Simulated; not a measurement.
# SmO5: what a guessed cell relaxes into, part 2 of 4

The task: take a trial cell of SmO5 to zero force and stress.

DFT PBE, scalar-relativistic, plane waves, PAW; 4f electrons in the core of a trivalent norm-conserving potential.

## Step 3: Coarse relaxation

File input.yaml:

```yaml
crystal:
  lattice:
    - [4.73322924, 0.0, 0.0]
    - [-2.36661462, 4.09909676, 0.0]
    - [0.0, 0.0, 3.95110562]
  atoms:
    - { symbol: Sm, position: [0.0, 0.0, 0.0] }
    - { symbol: O, position: [0.33333333, 0.66666667, 0.0] }
    - { symbol: O, position: [0.66666667, 0.33333333, 0.0] }
    - { symbol: O, position: [0.5, 0.0, 0.5] }
    - { symbol: O, position: [0.5, 0.5, 0.5] }
    - { symbol: O, position: [0.0, 0.5, 0.5] }
basis:
  ecutwfc: 690
kpoints:
  mp_grid: { grid: [6, 6, 4] }
hamiltonian:
  xc: pbe
  pseudopotentials:
    kind: paw
    paw: { Sm: "pseudopotentials/pbe/nc/lanthanide_3plus/Sm.nc.paw" }
scf:
  occupations: { method: gaussian, width: 0.1 }
  lower_state_search: "off"
output:
  forces: true
  stress: true
  eigenvalues: true
relax:
  adjacent_minimum: "off"
  f_tol: 0.04
  max_steps: 70
  cell: { stress_tol: 0.4 }
```

Command:

```console
$ dft run input.yaml --threads 1 --pin off --max-ram 2560MiB --backend cpu --events-out ev --progress --plain --runs-dir out
```

Output:

```text
Warning: RAYON_NUM_THREADS=1 ignored (pool sized by the plan → 1); use --threads N
Sm: read from a norm-conserving record beside PAW files; such a site has no one-centre terms, and under a hybrid no exact exchange with its core (scaled_semilocal), whatever hamiltonian.pseudopotentials.frozen_core_exchange says
Engine: dft, aarch64-unknown-linux-gnu
Pseudopotentials: kind: paw
Pseudopotential: Sm, nc, valence charge 11, recommended cutoff 680.284656 eV (normal), <dir>
Pseudopotential: O, paw, valence charge 6, recommended cutoff 420 eV (normal), O.paw
Functional definition: PBE
  parameter kappa = 0.804
  parameter beta = 0.06672455060314922
  exchange = pbe_x(kappa = kappa, mu = beta*pi^2/3)
  correlation = pbe_c(beta = beta)
Crystal: 6 atoms, lattice volume = 76.659 Å³
Basis set: ecut = 690 eV, 3167 PW (Γ), exchange–correlation on 90×90×72 points (8 copies of the dense FFT grid, shifted against one another)
Bands: 27, of which v1, the nominal top of the filled ones, is band 21 counted from 1 (20 counted from 0)
Symmetry: 24 space group operations
Space group: P6/mmm (ITA 191), of the structure as read, at distance tolerance 4.2e-5 Å
k-points: 21 of 144
Non-local potential: Sm, projectors of the file, l = 0: 2, l = 1: 2, l = 2: 2, l = 3: 1
Non-local potential: O, projectors of the file, l = 0: 2, l = 1: 2, l = 2: 1
PAW form: soft (Blöchl's): semilocal exchange-correlation on the pseudo side does not see the compensation charge
PAW one-centre angular grid: O, 110 points (default); XC on 64 Gauss nodes
Initial density: superposition of atomic densities (chi_scale 0.1, normalization cell, long waves kept (reshape's long-wave potential 0.00 eV rms))
Initial wavefunctions: pseudopotential atomic-orbital guess
Functional: x = pbe(κ = 0.804, μ = 0.2195149727645171), c = pbe(β = 0.06672455060314922)
SCF iter   1: F=—  HF=-3915.814104 eV  |F-HF|=—  |Δ(HF+E_count)|=         —  Δρ=1.18e-1  dr2=1.23e1  ethr=3.10e-3  ⟨swp⟩=5.8  Hψ=2192  notcnv=0
preconditioner: auto → Kerker (q_TF=auto, 2.458 Å⁻¹)  [metal: Δε(μ)=0.042 eV  Ē_g=10.798 eV  σ=0.100 eV  W_gap=0.24  n_scr=20 (ndim 8)  ℏωp=26.5 eV  f_vac=0.000  D(μ)=6.19/eV (n_scr^D=70)]
SCF iter   2: F=—  HF=-3914.030151 eV  |F-HF|=—  |Δ(HF+E_count)|=    1.78e0  Δρ=6.25e-2  dr2=3.82e0  ethr=3.10e-3  ⟨swp⟩=2.9  Hψ=1159  notcnv=0  defer=17
SCF iter   3: F=—  HF=-3913.299915 eV  |F-HF|=—  |Δ(HF+E_count)|=   7.30e-1  Δρ=1.26e-2  dr2=2.43e-1  ethr=3.10e-3  ⟨swp⟩=2.8  Hψ=991  notcnv=0  defer=17
SCF iter   4: F=—  HF=-3913.243037 eV  |F-HF|=—  |Δ(HF+E_count)|=   5.69e-2  Δρ=6.77e-3  dr2=2.89e-2  ethr=5.93e-4  ⟨swp⟩=2.2  Hψ=1157  notcnv=0  defer=17
SCF iter   5: F=—  HF=-3913.239258 eV  |F-HF|=—  |Δ(HF+E_count)|=   3.78e-3  Δρ=2.59e-3  dr2=8.53e-3  ethr=7.05e-5  ⟨swp⟩=2.2  Hψ=924  notcnv=0  defer=17
SCF iter   6: F=—  HF=-3913.238649 eV  |F-HF|=—  |Δ(HF+E_count)|=   6.09e-4  Δρ=9.79e-4  dr2=5.88e-4  ethr=2.08e-5  ⟨swp⟩=1.6  Hψ=588  notcnv=0  defer=17
SCF iter   7: F=—  HF=-3913.238696 eV  |F-HF|=—  |Δ(HF+E_count)|=   4.71e-5  Δρ=3.21e-4  dr2=9.16e-5  ethr=1.43e-6  ⟨swp⟩=2.0  Hψ=692  notcnv=0  defer=17
SCF iter   8: F=—  HF=-3913.238736 eV  |F-HF|=—  |Δ(HF+E_count)|=   3.97e-5  Δρ=1.61e-4  dr2=2.35e-5  ethr=2.23e-7  ⟨swp⟩=2.4  Hψ=934  notcnv=0  defer=17
SCF iter   9: F=—  HF=-3913.238734 eV  |F-HF|=—  |Δ(HF+E_count)|=   1.33e-6  Δρ=2.55e-5  dr2=1.24e-6  ethr=5.72e-8  ⟨swp⟩=1.3  Hψ=571  notcnv=0  defer=17
SCF iter  10: F=-3913.238734 eV  HF=-3913.238734 eV  |F-HF|=2.24e-8  |Δ(HF+E_count)|=   1.46e-7  Δρ=8.09e-6  dr2=4.64e-8  ethr=2.44e-10  ⟨swp⟩=9.2  Hψ=3221  notcnv=0
SCF 1 converged in 10 iterations: F = -3913.238734 eV  dr2 = 4.64e-8
relax step   1: F+E_penalty+E_count = -3913.23873405 eV  Δ(F+E_penalty+E_count) = +0.000e0 eV  max|allowed force component| = 6.264e-18 eV/Å  Δτ_max = 0.0000 Å  P = -20.511 GPa  Ω = 76.659 Å³  (10 SCF iters, dr2 threshold 1.00e-7 eV, accepted)
Crystal: 6 atoms, lattice volume = 67.784 Å³
Basis set: ecut = 690 eV, 2813 PW (Γ), exchange–correlation on 90×90×72 points (8 copies of the dense FFT grid, shifted against one another)
Initial density: handed on by an earlier stage of this run
Initial wavefunctions: those handed on with the density
iter 1 solved again at ethr=3.00e-3 eV; its pass at ethr=3.10e-3 eV (dr2=1.23e0 eV) is discarded
SCF iter   1: F=—  HF=-3914.437251 eV  |F-HF|=—  |Δ(HF+E_count)|=         —  Δρ=3.46e-2  dr2=1.23e0  ethr=3.00e-3  ⟨swp⟩=1.3  Hψ=3353  notcnv=0
preconditioner: auto → Kerker (q_TF=auto, 2.509 Å⁻¹)  [metal: Δε(μ)=0.021 eV  Ē_g=11.419 eV  σ=0.100 eV  W_gap=0.12  n_scr=20 (ndim 8)  ℏωp=28.2 eV  f_vac=0.000  D(μ)=5.17/eV (n_scr^D=70)]
SCF iter   2: F=—  HF=-3914.340236 eV  |F-HF|=—  |Δ(HF+E_count)|=   9.70e-2  Δρ=1.75e-2  dr2=3.79e-1  ethr=3.00e-3  ⟨swp⟩=1.4  Hψ=587  notcnv=0
SCF iter   3: F=—  HF=-3914.279716 eV  |F-HF|=—  |Δ(HF+E_count)|=   6.05e-2  Δρ=4.19e-3  dr2=1.02e-2  ethr=9.24e-4  ⟨swp⟩=2.0  Hψ=968  notcnv=0
SCF iter   4: F=—  HF=-3914.276697 eV  |F-HF|=—  |Δ(HF+E_count)|=   3.02e-3  Δρ=1.83e-3  dr2=3.06e-3  ethr=2.50e-5  ⟨swp⟩=2.3  Hψ=957  notcnv=0
SCF iter   5: F=—  HF=-3914.276274 eV  |F-HF|=—  |Δ(HF+E_count)|=   4.23e-4  Δρ=8.85e-4  dr2=4.80e-4  ethr=7.47e-6  ⟨swp⟩=2.4  Hψ=903  notcnv=0
SCF iter   6: F=—  HF=-3914.276284 eV  |F-HF|=—  |Δ(HF+E_count)|=   9.56e-6  Δρ=1.48e-4  dr2=1.14e-5  ethr=1.17e-6  ⟨swp⟩=1.9  Hψ=619  notcnv=0  defer=1
SCF iter   7: F=-3914.276283 eV  HF=-3914.276283 eV  |F-HF|=1.65e-8  |Δ(HF+E_count)|=   5.95e-7  Δρ=2.58e-5  dr2=4.29e-7  ethr=1.46e-9  ⟨swp⟩=7.2  Hψ=3163  notcnv=0
SCF 2 converged in 7 iterations: F = -3914.276283 eV  dr2 = 4.29e-7
relax step   2: F+E_penalty+E_count = -3914.27628293 eV  Δ(F+E_penalty+E_count) = -1.038e0 eV  max|allowed force component| = 5.011e-18 eV/Å  Δτ_max = 0.0000 Å  P = -12.462 GPa  Ω = 67.784 Å³  energy of the carried Pulay correction = +3.335e-4 eV  (7 SCF iters, dr2 threshold 6.00e-7 eV, accepted)
Crystal: 6 atoms, lattice volume = 60.647 Å³
Basis set: ecut = 690 eV, 2483 PW (Γ), exchange–correlation on 90×90×72 points (8 copies of the dense FFT grid, shifted against one another)
SCF iter   1: F=—  HF=-3914.887446 eV  |F-HF|=—  |Δ(HF+E_count)|=         —  Δρ=4.63e-2  dr2=1.92e0  ethr=3.10e-3  ⟨swp⟩=7.5  Hψ=2806  notcnv=0
preconditioner: auto → Kerker (q_TF=auto, 2.556 Å⁻¹)  [metal: Δε(μ)=0.034 eV  Ē_g=12.014 eV  σ=0.100 eV  W_gap=0.19  n_scr=20 (ndim 8)  ℏωp=29.8 eV  f_vac=0.000  D(μ)=4.45/eV (n_scr^D=46)]
SCF iter   2: F=—  HF=-3914.744915 eV  |F-HF|=—  |Δ(HF+E_count)|=   1.43e-1  Δρ=2.27e-2  dr2=5.76e-1  ethr=3.10e-3  ⟨swp⟩=1.5  Hψ=767  notcnv=0
SCF iter   3: F=—  HF=-3914.658401 eV  |F-HF|=—  |Δ(HF+E_count)|=   8.65e-2  Δρ=4.19e-3  dr2=2.82e-2  ethr=1.40e-3  ⟨swp⟩=2.0  Hψ=771  notcnv=0  defer=1
SCF iter   4: F=—  HF=-3914.650971 eV  |F-HF|=—  |Δ(HF+E_count)|=   7.43e-3  Δρ=1.78e-3  dr2=1.33e-3  ethr=6.89e-5  ⟨swp⟩=2.0  Hψ=866  notcnv=0  defer=23
SCF iter   5: F=—  HF=-3914.650841 eV  |F-HF|=—  |Δ(HF+E_count)|=   1.30e-4  Δρ=4.72e-4  dr2=1.37e-4  ethr=3.24e-6  ⟨swp⟩=2.1  Hψ=907  notcnv=0  defer=23
SCF iter   6: F=—  HF=-3914.650867 eV  |F-HF|=—  |Δ(HF+E_count)|=   2.67e-5  Δρ=1.98e-4  dr2=2.58e-5  ethr=3.33e-7  ⟨swp⟩=3.2  Hψ=1037  notcnv=0  defer=23
SCF iter   7: F=—  HF=-3914.650868 eV  |F-HF|=—  |Δ(HF+E_count)|=   3.44e-7  Δρ=3.76e-5  dr2=1.72e-6  ethr=6.30e-8  ⟨swp⟩=1.5  Hψ=587  notcnv=0  defer=23
SCF iter   8: F=-3914.650868 eV  HF=-3914.650868 eV  |F-HF|=2.09e-7  |Δ(HF+E_count)|=   3.44e-7  Δρ=2.38e-5  dr2=3.07e-7  ethr=1.46e-9  ⟨swp⟩=10.0  Hψ=2740  notcnv=0
SCF 3 converged in 8 iterations: F = -3914.650868 eV  dr2 = 3.07e-7
relax step   3: F+E_penalty+E_count = -3914.65086780 eV  Δ(F+E_penalty+E_count) = -3.746e-1 eV  max|allowed force component| = 7.903e-18 eV/Å  Δτ_max = 0.0000 Å  P = +1.992 GPa  Ω = 60.647 Å³  energy of the carried Pulay correction = +6.241e-4 eV  (8 SCF iters, dr2 threshold 6.00e-7 eV, accepted)
[... from here on, the SCF cycles and remarks between the steps are left out ...]
relax step   4: F+E_penalty+E_count = -3914.68537644 eV  Δ(F+E_penalty+E_count) = -3.451e-2 eV  max|allowed force component| = 8.674e-18 eV/Å  Δτ_max = 0.0000 Å  P = +1.338 GPa  Ω = 61.302 Å³  energy of the carried Pulay correction = +5.827e-4 eV  (6 SCF iters, dr2 threshold 6.00e-7 eV, accepted)
relax step   5: F+E_penalty+E_count = -3914.77297847 eV  Δ(F+E_penalty+E_count) = -8.760e-2 eV  max|allowed force component| = 4.626e-18 eV/Å  Δτ_max = 0.0000 Å  P = +1.093 GPa  Ω = 62.458 Å³  energy of the carried Pulay correction = +4.996e-4 eV  (7 SCF iters, dr2 threshold 6.00e-7 eV, accepted)
relax step   6: F+E_penalty+E_count = -3914.89236666 eV  Δ(F+E_penalty+E_count) = -1.194e-1 eV  max|allowed force component| = 9.252e-18 eV/Å  Δτ_max = 0.0000 Å  P = +1.062 GPa  Ω = 63.594 Å³  energy of the carried Pulay correction = +4.174e-4 eV  (7 SCF iters, dr2 threshold 6.00e-7 eV, accepted)
relax step   7: F+E_penalty+E_count = -3915.02407171 eV  Δ(F+E_penalty+E_count) = -1.317e-1 eV  max|allowed force component| = 4.626e-18 eV/Å  Δτ_max = 0.0000 Å  P = +2.580 GPa  Ω = 64.109 Å³  energy of the carried Pulay correction = +3.612e-4 eV  (9 SCF iters, dr2 threshold 6.00e-7 eV, accepted)
relax step   8: F+E_penalty+E_count = -3915.16859395 eV  Δ(F+E_penalty+E_count) = -1.445e-1 eV  max|allowed force component| = 6.553e-18 eV/Å  Δτ_max = 0.0000 Å  P = +3.388 GPa  Ω = 65.055 Å³  energy of the carried Pulay correction = +2.863e-4 eV  (9 SCF iters, dr2 threshold 6.00e-7 eV, accepted)
relax step   9: F+E_penalty+E_count = -3915.37248691 eV  Δ(F+E_penalty+E_count) = -2.039e-1 eV  max|allowed force component| = 1.850e-17 eV/Å  Δτ_max = 0.0000 Å  P = +3.838 GPa  Ω = 66.081 Å³  energy of the carried Pulay correction = +2.077e-4 eV  (7 SCF iters, dr2 threshold 6.00e-7 eV, accepted)
relax step  10: F+E_penalty+E_count = -3915.52888585 eV  Δ(F+E_penalty+E_count) = -1.564e-1 eV  max|allowed force component| = 4.472e-17 eV/Å  Δτ_max = 0.0000 Å  P = +5.195 GPa  Ω = 66.919 Å³  energy of the carried Pulay correction = +1.363e-4 eV  (8 SCF iters, dr2 threshold 6.00e-7 eV, accepted)
relax step  11: F+E_penalty+E_count = -3915.62188423 eV  Δ(F+E_penalty+E_count) = -9.300e-2 eV  max|allowed force component| = 3.547e-17 eV/Å  Δτ_max = 0.0000 Å  P = -0.016 GPa  Ω = 70.642 Å³  energy of the carried Pulay correction = -4.482e-5 eV  (9 SCF iters, dr2 threshold 6.00e-7 eV, accepted)
relax step  12: F+E_penalty+E_count = -3915.63981565 eV  Δ(F+E_penalty+E_count) = -1.793e-2 eV  max|allowed force component| = 7.401e-17 eV/Å  Δτ_max = 0.0000 Å  P = +0.498 GPa  Ω = 71.538 Å³  energy of the carried Pulay correction = -1.048e-4 eV  (6 SCF iters, dr2 threshold 6.00e-7 eV, accepted)
relax step  13: F+E_penalty+E_count = -3915.64026964 eV  Δ(F+E_penalty+E_count) = -4.540e-4 eV  max|allowed force component| = 8.327e-17 eV/Å  Δτ_max = 0.0000 Å  P = -0.034 GPa  Ω = 71.813 Å³  energy of the carried Pulay correction = -1.157e-4 eV  (5 SCF iters, dr2 threshold 6.00e-7 eV, accepted)
relax step  14: F+E_penalty+E_count = -3915.74162134 eV  Δ(F+E_penalty+E_count) = -1.014e-1 eV  max|allowed force component| = 4.626e-17 eV/Å  Δτ_max = 0.0000 Å  P = +1.356 GPa  Ω = 71.813 Å³  stress off target by 3.83e0 GPa  SCF on the basis re-selected at this cell (its energy is not comparable with the rows above)  (7 SCF iters)
relax step  15: F+E_penalty+E_count = -3915.78185378 eV  Δ(F+E_penalty+E_count) = -4.023e-2 eV  max|allowed force component| = 8.327e-17 eV/Å  Δτ_max = 0.0000 Å  P = +0.739 GPa  Ω = 73.952 Å³  energy of the carried Pulay correction = -9.986e-5 eV  (9 SCF iters, dr2 threshold 6.00e-7 eV, accepted)
relax step  16: F+E_penalty+E_count = -3915.79860549 eV  Δ(F+E_penalty+E_count) = -1.675e-2 eV  max|allowed force component| = 7.401e-17 eV/Å  Δτ_max = 0.0000 Å  P = +0.245 GPa  Ω = 76.150 Å³  energy of the carried Pulay correction = -1.993e-4 eV  (9 SCF iters, dr2 threshold 6.00e-7 eV, accepted)
relax step  17: F+E_penalty+E_count = -3915.79995640 eV  Δ(F+E_penalty+E_count) = -1.351e-3 eV  max|allowed force component| = 5.551e-17 eV/Å  Δτ_max = 0.0000 Å  P = -0.010 GPa  Ω = 77.176 Å³  energy of the carried Pulay correction = -2.448e-4 eV  (6 SCF iters, dr2 threshold 6.00e-7 eV, accepted)
Basis set: ecut = 690 eV, 3175 PW (Γ), exchange–correlation on 72×72×100 points (8 copies of the dense FFT grid, shifted against one another)
iter 1 solved again at ethr=8.53e-8 eV; its pass at ethr=3.10e-3 eV (dr2=3.50e-5 eV) is discarded
SCF iter   1: F=—  HF=-3915.799872 eV  |F-HF|=—  |Δ(HF+E_count)|=         —  Δρ=2.23e-4  dr2=1.32e-6  ethr=8.53e-8  ⟨swp⟩=4.8  Hψ=4260  notcnv=0
preconditioner: auto → LDOS  [metal: Δε(μ)=0.003 eV  Ē_g=12.047 eV  σ=0.100 eV  W_gap=0.02  n_scr=22 (ndim 8)  ℏωp=26.4 eV  f_vac=0.038  D(μ)=12.00/eV (n_scr^D=182)  β→1.0]
SCF iter   2: F=—  HF=-3915.800764 eV  |F-HF|=—  |Δ(HF+E_count)|=   8.92e-4  Δρ=1.33e-5  dr2=9.88e-8  ethr=3.23e-9  ⟨swp⟩=2.3  Hψ=1005  notcnv=0
SCF iter   3: F=—  HF=-3915.800764 eV  |F-HF|=—  |Δ(HF+E_count)|=   3.98e-8  Δρ=5.73e-6  dr2=3.15e-8  ethr=2.41e-10  ⟨swp⟩=2.3  Hψ=948  notcnv=0
SCF iter   4: F=—  HF=-3915.800764 eV  |F-HF|=—  |Δ(HF+E_count)|=   4.73e-9  Δρ=3.94e-6  dr2=4.25e-9  ethr=7.69e-11  ⟨swp⟩=2.1  Hψ=798  notcnv=0
SCF iter   5: F=-3915.800764 eV  HF=-3915.800764 eV  |F-HF|=1.12e-10  |Δ(HF+E_count)|=   1.47e-9  Δρ=7.10e-7  dr2=4.46e-10  ethr=9.37e-12  ⟨swp⟩=6.5  Hψ=2327  notcnv=0
SCF 18 converged in 5 iterations: F = -3915.800764 eV  dr2 = 4.46e-10
relax step  18: F+E_penalty+E_count = -3915.80076390 eV  Δ(F+E_penalty+E_count) = -8.075e-4 eV  max|allowed force component| = 3.701e-17 eV/Å  Δτ_max = 0.0000 Å  P = +0.015 GPa  Ω = 77.176 Å³  stress off target by 2.02e-2 GPa  SCF on the basis re-selected at this cell (its energy is not comparable with the rows above)  (5 SCF iters)
basis re-selected at this cell: Δ(F+E_penalty+E_count) = -8.075e-4 eV, ΔP = +0.024 GPa vs the last step (what re-selecting the basis moved, of the pressure what is left beyond the Pulay correction that the steps carried, after the strain that the cell walked since its last selection, with what the two solves' SCF thresholds leave and, on support functions, any second-order correction that the steps lacked; it is no measure of the basis error at this ecutwfc). The dense FFT grid was sized anew with the basis: this SCF ran on 36×36×50 points, the steps before it on 36×36×48, so part of this shift can come from that change (see relax.cell in the input reference). This SCF's stress stands 2.02e-2 GPa from its target on what of the cell is left free (relax.cell.stress_tol is 4.00e-1 GPa) and its largest allowed force component is 3.70e-17 eV/Å (relax.f_tol is 4.00e-2 eV/Å): within both
SCF converged after 5 iterations
Free energy (F): -3915.800764 eV
Harris-Foulkes:  -3915.800764 eV  (|F-HF|=1.12e-10)
Internal energy: -3915.740774 eV  (E = F + TS)
E sigma→0 (E₀):  -3915.770769 eV
Entropy (-TS):   -0.059990 eV (-9.998 meV/atom)
Fermi energy:    5.352534 eV
--- Per-component energies (eV) ---
  E_band       = -185.239876
  E_kinetic    = 1107.819237
  E_local      = -2219.196083  (includes V_loc(G=0)·N_el)
  E_nonlocal   = 276.545743
  E_hartree    = 733.503960
  E_xc         = -633.828253
  E_vxc        = -648.300299  (∫ρ·V_xc dr)
  E_paw        = -782.453581  (= ΣΔE_a)
  E_vpaw       = -169.117358  (= ΣTr[D̂ρ^β])
  E_aug_tail   = 0.001250  (compensation charges beyond the density's cutoff)
  E_ewald      = -2398.133048
  E_smearing   = -0.059990  (= −TS)
  E_closure    = 0.000000  (closes the sum)
  Σ components = -3915.800764   (vs F -3915.800764, Δ=0.00e0)
--- Forces (eV/Å), atoms counted from 1 ---
  atom   1  Sm     0.00000000     0.00000000     0.00000000
  atom   2  O     -0.00000000     0.00000000     0.00000000
  atom   3  O      0.00000000    -0.00000000     0.00000000
  atom   4  O      0.00000000     0.00000000     0.00000000
  atom   5  O     -0.00000000     0.00000000     0.00000000
  atom   6  O      0.00000000     0.00000000     0.00000000
  max |Σ_I F_I| component: 1.58e-29 eV/Å
--- Stress (GPa, compression-positive) ---
        0.020168       0.000000       0.000000
        0.000000       0.020168       0.000000
        0.000000       0.000000       0.003819
  P = ⅓ Tr σ = 0.0147 GPa (0.147 kbar)
--- Band table (eV; the first three rows and the last of 21) ---
  k-point 0: bands = ["-33.4561", "-14.3815", "-13.0071", "-12.8197", "-12.8197", "-12.3456", "-9.8057", "-9.3995", "-9.3995", "-1.6640", "0.2694", "0.2694", "1.2697", "1.2929", "1.2929", "3.9411", "5.2693", "5.3322", "5.3322", "6.2640", "6.2640", "7.7228", "8.7586", "8.7586", "9.6626", "11.4498", "11.4498"]
  k-point 1: bands = ["-33.4561", "-14.3936", "-12.9844", "-12.8196", "-12.8196", "-12.3545", "-9.8054", "-9.3991", "-9.3991", "-1.6688", "0.2609", "0.2609", "1.2867", "1.2867", "1.4240", "3.5894", "5.2858", "5.3540", "5.3540", "6.2632", "6.2632", "7.7228", "8.7570", "8.7570", "10.2642", "11.5253", "11.5253"]
  k-point 2: bands = ["-33.4561", "-14.4055", "-12.9613", "-12.8195", "-12.8195", "-12.3639", "-9.8050", "-9.3988", "-9.3988", "-1.6737", "0.2523", "0.2523", "1.2805", "1.2805", "1.6290", "3.2084", "5.3024", "5.3758", "5.3758", "6.2624", "6.2624", "7.7228", "8.7554", "8.7554", "11.0694", "11.6032", "11.6032"]
  k-point 20: bands = ["-33.3945", "-14.4856", "-14.4856", "-12.9317", "-12.4663", "-12.4663", "-9.7360", "-9.3147", "-9.3147", "0.7901", "2.2110", "2.2110", "2.3062", "3.3593", "3.3593", "3.5620", "3.5620", "4.2480", "4.2480", "5.1045", "5.8841", "5.8841", "5.9415", "7.2261", "11.1274", "11.9576", "11.9576"]
--- Relaxed structure (16 steps of the walk, 16 accepted, 2 SCFs on fresh bases) ---
  F+E_penalty+E_count = -3915.80076390 eV   max|allowed force component| = 3.701e-17 eV/Å   (the final SCF, on the basis selected at the relaxed cell)
  cell:  # Å, volume = 77.1762 Å³
    - [3.9120332237987983, 2.288962257845557e-33, 0.0]
    - [-1.9560166118993991, 3.387920152258493, 0.0]
    - [0.0, 0.0, 5.82300923225922]
  atoms:
    - { symbol: Sm, position: [-2.4571622791220945e-35, -1.1997909961028045e-34, 0.0] }
    - { symbol: O, position: [0.33333333333333326, 0.6666666666666665, 0.0] }
    - { symbol: O, position: [0.6666666666666667, 0.33333333333333326, 0.0] }
    - { symbol: O, position: [0.5000000000000001, -9.752698969765726e-35, 0.5] }
    - { symbol: O, position: [0.5, 0.5, 0.5] }
    - { symbol: O, position: [-5.551115123125783e-17, 0.5, 0.5] }
```

Run time: 1.9 min. Hardware: 1 thread of Arm Neoverse V1, shared host; peak memory 0.38 GiB.

The steps of the relaxation:

```
step  E - E(step 1) (eV/cell)  largest force component (eV/Å)  pressure (GPa)  volume (Å³)
   1                   0.0000                          0.0000          -20.51        76.66
   2                  -1.0375                          0.0000          -12.46        67.78
   3                  -1.4121                          0.0000            1.99        60.65
   4                  -1.4466                          0.0000            1.34        61.30
   5                  -1.5342                          0.0000            1.09        62.46
   6                  -1.6536                          0.0000            1.06        63.59
   7                  -1.7853                          0.0000            2.58        64.11
   8                  -1.9299                          0.0000            3.39        65.06
   9                  -2.1338                          0.0000            3.84        66.08
  10                  -2.2902                          0.0000            5.19        66.92
  11                  -2.3832                          0.0000           -0.02        70.64
  12                  -2.4011                          0.0000            0.50        71.54
  13                  -2.4015                          0.0000           -0.03        71.81
  14                  -2.5029                          0.0000            1.36        71.81
  15                  -2.5431                          0.0000            0.74        73.95
  16                  -2.5599                          0.0000            0.25        76.15
  17                  -2.5612                          0.0000           -0.01        77.18
  18                  -2.5620                          0.0000            0.01        77.18
```

Step 1 is the start. Steps 14, 18 each repeat the geometry before them on a plane-wave basis chosen anew, so the energy can jump there without any move.

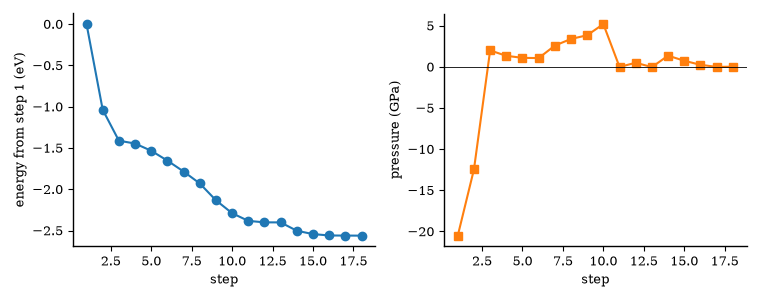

Energy and pressure along the relaxation.

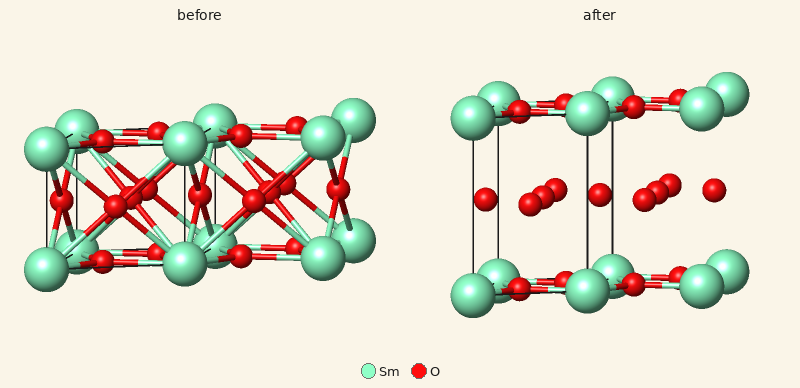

The structure before (left) and after (right) the relaxation, drawn at the same scale.

|  | before | after | change |
| --- | --- | --- | --- |
| a (Å) | 4.733 | 3.912 | -17.3 % |
| b (Å) | 4.733 | 3.912 | -17.3 % |
| c (Å) | 3.951 | 5.823 | +47.4 % |
| volume (Å³/atom) | 12.78 | 12.86 | +0.7 % |
| shortest distance (Å) | 2.367 | 1.956 | -17.3 % |
| space group (0.01 Å) | P6/mmm | P6/mmm | same |

Forces and stress were held to the start's 24 operations: a distortion of lower symmetry was not tested.

[end of part 2 of 4]
